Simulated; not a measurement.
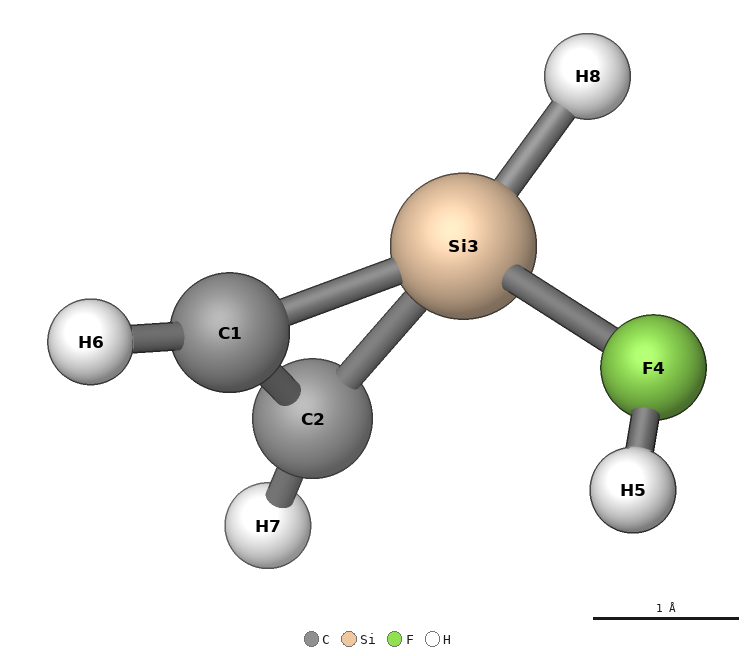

The view is orthographic, and the bar gives the scale. State: charge +1, singlet. Computed geometry: PBE0-D4/def2-TZVP optimisation. No frequency run is at hand to confirm it as a minimum.

Write Cartesian coordinates in Å in the frame of the picture: x to the right, y up, z towards the viewer, origin at the mean of the atomic positions.

```xyz
8
C2H4FSi
C   -1.21   0.12   0.15
C   -0.64  -0.47  -0.93
Si   0.41   0.72  -0.18
F    1.72  -0.12   0.98
H    1.57  -0.97   1.36
H   -2.17   0.06   0.65
H   -0.94  -1.21  -1.66
H    1.26   1.89  -0.37
```

A run of the PBE0-D4/def2-TZVP calculation behind this (8 atoms in its input) took 23 s of wall time on 2 threads of Arm Neoverse V1. The host was shared with other jobs. The program was a development build.
